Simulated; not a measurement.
GaN2H6Cl: several calculations on one system

Part 1: Relaxation

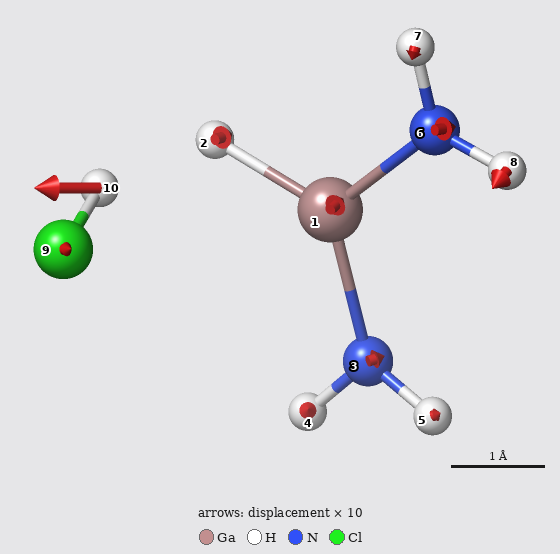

This is a relaxation of GaN2H6Cl. The starting structure is drawn; red arrows show the displacements, 10 times their true length. The two geometries are superimposed by the best rigid fit.

The picture is a ball-and-stick view, seen at a tilt.

The run was meant to prepare an end point of a later path (reaction) calculation, from a guessed geometry; whether the relaxed structure still is that end point isn't judged here.

All numbers below come from RKS r2SCAN-D4/def2-SVP. Set-up: no spin polarisation; force threshold 0.03 eV/Å; at most 50 steps.

Q: Atoms of which element are displaced furthest, and by how much?

A: Hydrogen: up to 0.078 Å, against 0.033 Å for nitrogen.

Q: What did the optimiser do to the structure, and how much energy did it gain?

A: The largest move after the best rigid fit is that of H10, 0.078 Å. Largest moves by element: H 0.078 Å, N 0.033 Å, Ga 0.030 Å, Cl 0.012 Å. Near-neighbour distances that change, for instance: Cl9–H10 1.336 → 1.296 Å, Ga1–H2 1.568 → 1.562 Å. After 4 accepted moves (5 points after the start) the energy has fallen by 0.51 kcal/mol. The largest force component goes from 0.98 to 0.028 eV/Å. The line search rejected the trial step at point 1 of the run, counted from 0.

Part 2: Relaxation

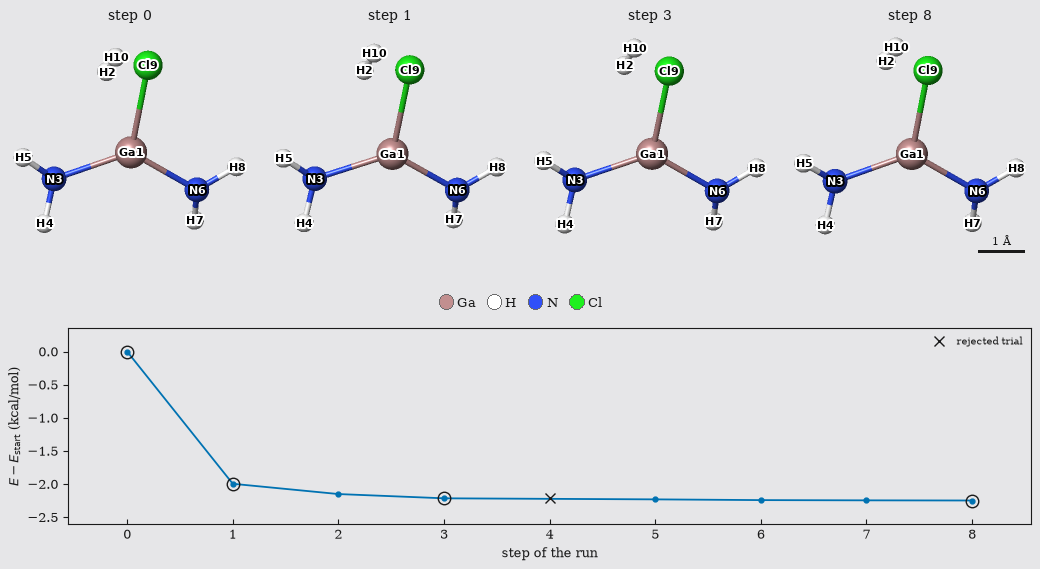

Frames of a relaxation of GaN$_{2}$H$_{6}$Cl, marked on the history of the run. The picture is a ball-and-stick view, seen at a tilt.

The run was meant to prepare an end point of a later path (reaction) calculation, from a guessed geometry; whether the relaxed structure still is that end point isn't judged here.

The calculation used RKS r2SCAN-D4/def2-SVP. Settings: no spin polarisation; force threshold 0.03 eV/Å; at most 50 steps.

### What happens along the run?

The atom that moves furthest after the best rigid fit is H2 (0.38 Å). Largest moves by element: H 0.38 Å, Cl 0.18 Å, Ga 0.12 Å, N 0.10 Å. Some distances before and after: Ga1–Cl9 2.216 → 2.158 Å, H2–H10 0.719 → 0.760 Å. After 7 accepted moves (8 points after the start) the energy has fallen by 2.25 kcal/mol. Largest force component: 1.7 eV/Å at the start, 0.021 eV/Å at the end. The line search rejected the trial step at point 4 of the run, counted from 0. From step 0 to 1: Cl and H atoms move most (0.19 Å), energy −2.00 kcal/mol. From step 1 to 3: H10 moves most (0.13 Å), energy −0.22 kcal/mol. From step 3 to 8: H2 moves most (0.13 Å), energy −0.03 kcal/mol.

```json
{"step": "0", "E − E(0), kcal/mol": "0.00", "largest force component, eV/Å": "1.7275", "note": ""}
{"step": "1", "E − E(0), kcal/mol": "-2.00", "largest force component, eV/Å": "0.2633", "note": ""}
{"step": "2", "E − E(0), kcal/mol": "-2.15", "largest force component, eV/Å": "0.1231", "note": ""}
{"step": "3", "E − E(0), kcal/mol": "-2.21", "largest force component, eV/Å": "0.0610", "note": ""}
{"step": "4", "E − E(0), kcal/mol": "-2.21", "largest force component, eV/Å": "0.0936", "note": "rejected"}
{"step": "5", "E − E(0), kcal/mol": "-2.23", "largest force component, eV/Å": "0.0131", "note": ""}
{"step": "6", "E − E(0), kcal/mol": "-2.24", "largest force component, eV/Å": "0.0256", "note": ""}
{"step": "7", "E − E(0), kcal/mol": "-2.25", "largest force component, eV/Å": "0.0147", "note": ""}
{"step": "8", "E − E(0), kcal/mol": "-2.25", "largest force component, eV/Å": "0.0214", "note": ""}
```

Limits of the set-up: the start holds two separate molecules, 2.6 Å apart at their closest, whose relative position is a soft coordinate.

Part 3: Path

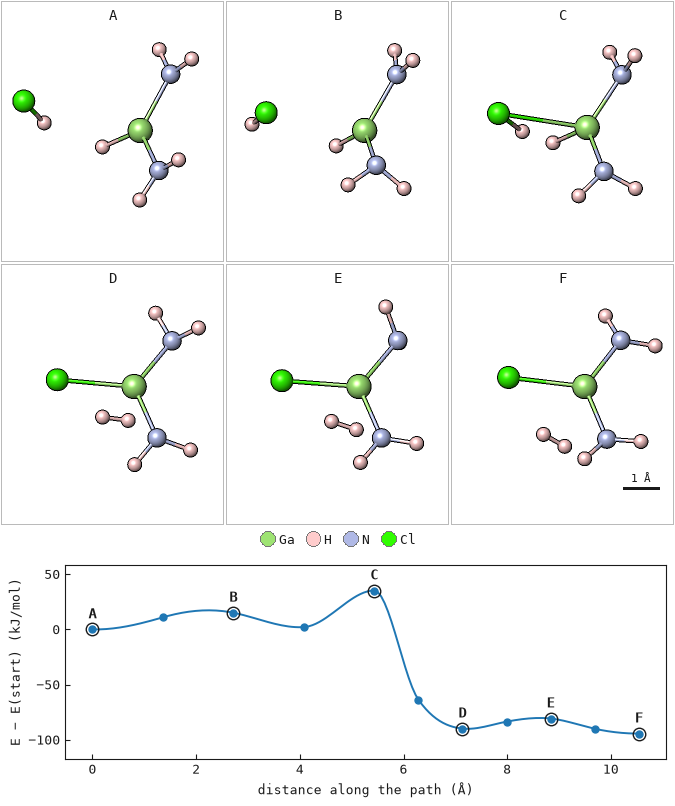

A nudged-elastic-band calculation for GaN$_{2}$H$_{6}$Cl. Images are numbered from 0 (start) to 10 (end). Frames A to F are images 0, 2, 4, 6, 8, 10. The picture is a ball-and-stick view, seen at a tilt.

The calculation used RKS r2SCAN-D4/def2-SVP. Set-up: 9 movable images; climbing image; force threshold 0.05 eV/Å; iteration limit 60; starting path through a guess of the saddle point.

> What happens along the path, and what is the barrier?

Forward barrier 35.2 kJ/mol, backward barrier 129.6 kJ/mol, with image 4 at the top; the reaction energy is −94.4 kJ/mol. The profile has 3 maxima (images 2, 4, 8) with a dip at image 3, 6 (+2.1 kJ/mol, −89.8 kJ/mol), so the process runs in steps. The path has more than one stage, and so few images may leave a stage unresolved. Breaking: Cl–H (1.30 → 2.99 Å), Ga–H (1.56 → 3.26 Å). Forming: Cl–Ga (3.46 → 2.16 Å), H–H (1.96 → 0.76 Å). The band converged in 32 iterations. The largest component of the band force went from 18 to 0.048 eV/Å. The climbing image converged on the top of the path. Its vibrational analysis gives one imaginary mode (557i cm⁻¹), as a transition state must have.

Cost: 11 min on 4 threads of Arm Neoverse V1 (shared host), peak memory 0.19 GiB.
